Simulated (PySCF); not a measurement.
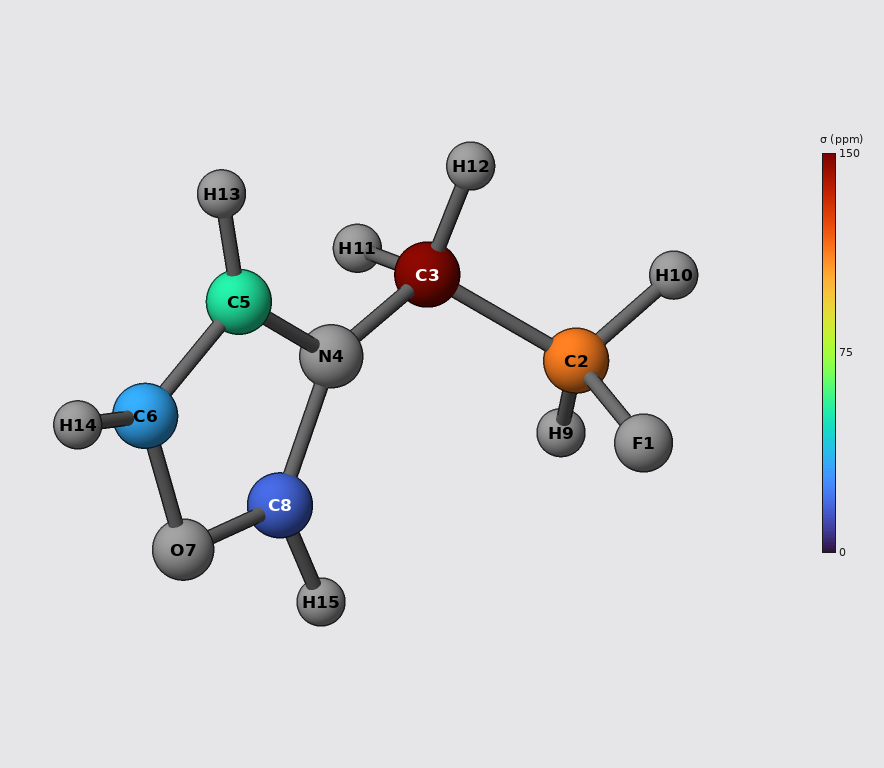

Atoms are coloured by their isotropic NMR shieldings (C only, the others grey). Charge +1, singlet. Geometry: a frame of a GFN2-xTB molecular-dynamics simulation, not a minimum. Method: GIAO PBE0/pcSseg-1 NMR shielding, non-relativistic, gas phase (PySCF 2.14.0).

### Which C atom is the most shielded (lowest chemical shift)?

C3 (146.9 ppm).

### Which C atom is the least shielded (highest chemical shift)?

C8 (18.7 ppm).

### How wide is the range of C shifts?

128.2 ppm.

List the isotropic NMR shieldings of the C atoms.

```tsv
atom	σ (ppm)
C2	112.9
C3	146.9
C5	53.5
C6	33.7
C8	18.7
```

The PBE0/pcSseg-1 NMR shielding run behind this (15 atoms in its input) took 53 s of wall time on one thread (processor not recorded).
